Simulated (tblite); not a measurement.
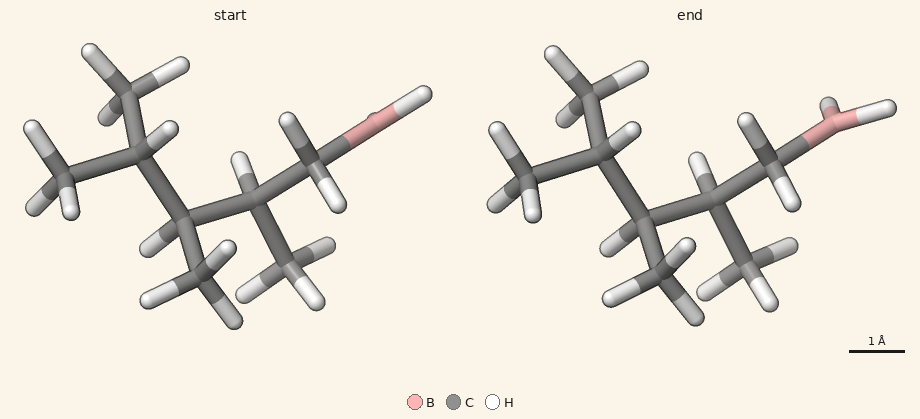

The structure of C8H19B before (left) and after (right) a relaxation, at one scale.

Style: stick. Shown at a tilt.

These are results of GFN2-xTB geometry optimisation, gas phase (tblite 0.8.0), not measurements. 

Question: Summarise the run.

Answer: An H atom moves most after the best rigid fit: 0.32 Å. By element the largest moves are H 0.32 Å, C 0.06 Å, B 0.02 Å. Among the contacts that change: C–H 1.124 → 1.086 Å, C–C 1.570 → 1.534 Å, B–C 1.590 → 1.566 Å, B–H 1.189 → 1.170 Å. Bond angles that change, for instance: H–C–H 109.5° → 104.9°, B–C–C 112.6° → 116.8°, B–C–H 108.8° → 111.9°. After 71 geometry steps the energy has fallen by 6.02 kcal/mol. Cost: 0.53 s on 1 thread of Arm Neoverse V2 (shared host).
